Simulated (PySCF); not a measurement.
Molecule: C₄H₈GeO₂, SMILES C#[C][GeH]([O]C)[O]C, singlet.

```xyz
15

C     -1.5663     2.1859    -1.9105
C     -0.9923     1.6318    -1.0112
Ge    -0.1317     0.6644     0.3913
O      1.5669     0.8944     0.1205
C      2.6195     0.0777     0.5975
O     -0.3627    -1.0776     0.2521
C     -1.5694    -1.7996     0.3471
H     -2.0560     2.6897    -2.6955
H     -0.5939     1.1365     1.7599
H      3.4957     0.3028    -0.0124
H      2.3771    -0.9818     0.5036
H      2.8442     0.3009     1.6431
H     -2.2794    -1.4935    -0.4241
H     -1.3197    -2.8526     0.2057
H     -2.0365    -1.6711     1.3262
```

GIAO shifts, PBE0/pcSseg-1, PySCF 2.14.0, at a GFN2-xTB geometry (no frequency check), against TMS for ¹³C and H₂O for ¹⁷O computed at the same level (¹⁷O: a single water molecule, while the usual scale starts at liquid water and gives values some tens of ppm lower). Gas phase, fully decoupled, line heights follow the number of nuclei, widths are arbitrary (no quadrupolar broadening); values of one conformer, averaged over methyl-type rotors and exact or near symmetry; other conformers aren't averaged in.

> Which ¹³C signals does it give?

3 signals.


```
δ (ppm)  nuclei   atoms
   98.9       1      C1
   87.0       1      C2
   55.3       2  C5, C7
```

> Predict the ¹⁷O spectrum.

1 signal.


```
δ (ppm)  nuclei   atoms
   19.2       2  O4, O6
```

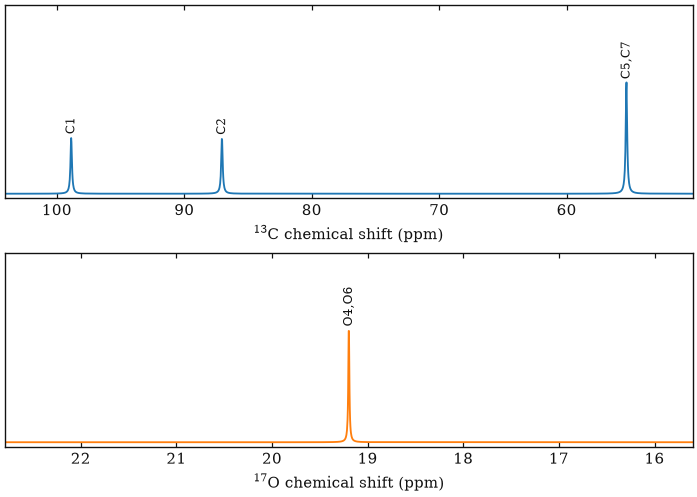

Caveats: the tight-binding geometry is rougher than a DFT one and adds to the error; relativity, spin-orbit coupling included, is left out, which matters for Ge nuclei and their neighbours.

The PBE0/pcSseg-1 NMR shielding run behind this (15 atoms in its input) took 24 s of wall time on one thread (processor not recorded).
